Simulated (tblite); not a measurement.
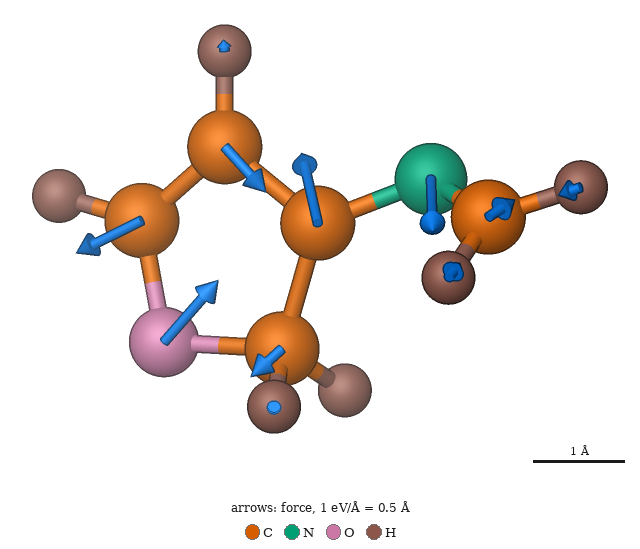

Starting geometry of C5H6NO (multiplicity 2) with the computed forces as blue arrows. Style: ball-and-stick. Shown at a tilt.

Computed with GFN2-xTB geometry optimisation, gas phase in tblite. 

Q: What follows when this structure is relaxed?

A: It isn't relaxed: the largest force vector, on the N atom, is 3.10 eV/Å. The final displacements have little in common with the starting forces (cosine between the two patterns 0.29). After 60 geometry steps the energy has fallen by 14.4 kcal/mol. An H atom moves most after the best rigid fit: 0.70 Å. By element the largest moves are H 0.70 Å, N 0.41 Å, C 0.16 Å, O 0.09 Å. Near-neighbour distances that change, for instance: C–O 1.457 → 1.419 Å, C–N 1.353 → 1.320 Å, C–C 1.442 → 1.411 Å, C–O 1.375 → 1.351 Å. Bond angles that change, for instance: C–N–C 113.9° → 125.1°, N–C–C 119.0° → 126.2°, C–O–C 103.5° → 107.7°.

Time and hardware: the GFN2-xTB geometry optimisation behind this (13 atoms in its input) took 0.27 s on one thread of Arm Neoverse V1, with a peak memory of 0.23 GiB. The host was shared, so the time is rough.
